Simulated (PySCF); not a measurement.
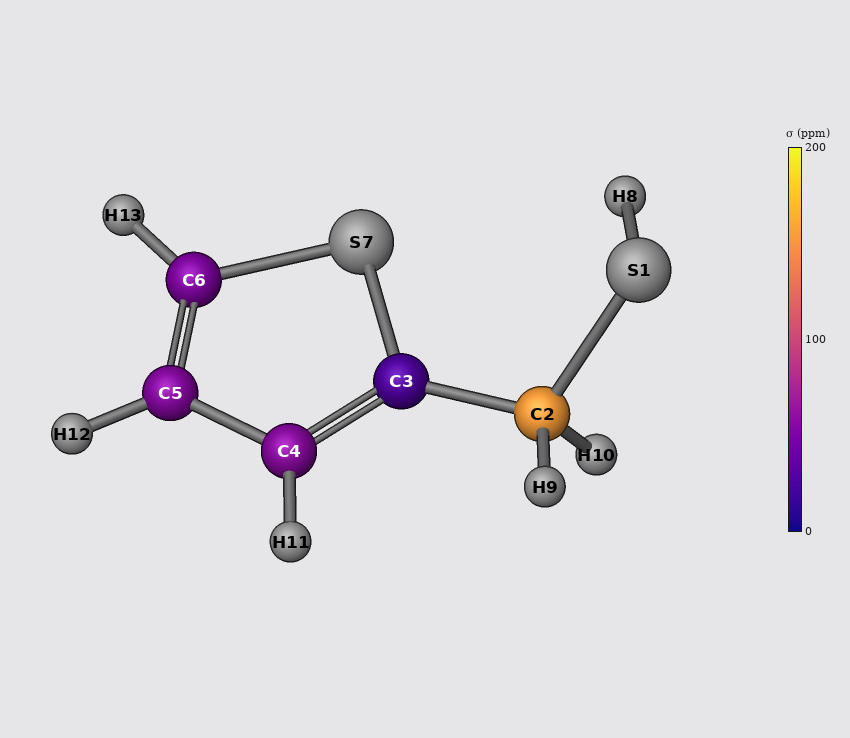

Atoms are coloured by their isotropic NMR shieldings (C only, the others grey). Geometry: an image of a reaction path computed with GFN2-xTB, not a minimum. Method: GIAO PBE0/pcSseg-1 NMR shielding, non-relativistic, gas phase (PySCF 2.14.0).

List the isotropic NMR shieldings of the C atoms.

| atom | σ (ppm) |
| --- | --- |
| C2 | 155.6 |
| C3 | 27.6 |
| C4 | 58.2 |
| C5 | 56.9 |
| C6 | 53.6 |

Time and hardware: the PBE0/pcSseg-1 NMR shielding run behind this (13 atoms in its input) took 28 s (wall time) on one thread of Intel Xeon Platinum 8488C, with a peak memory of 0.77 GiB. The host was shared with other jobs.
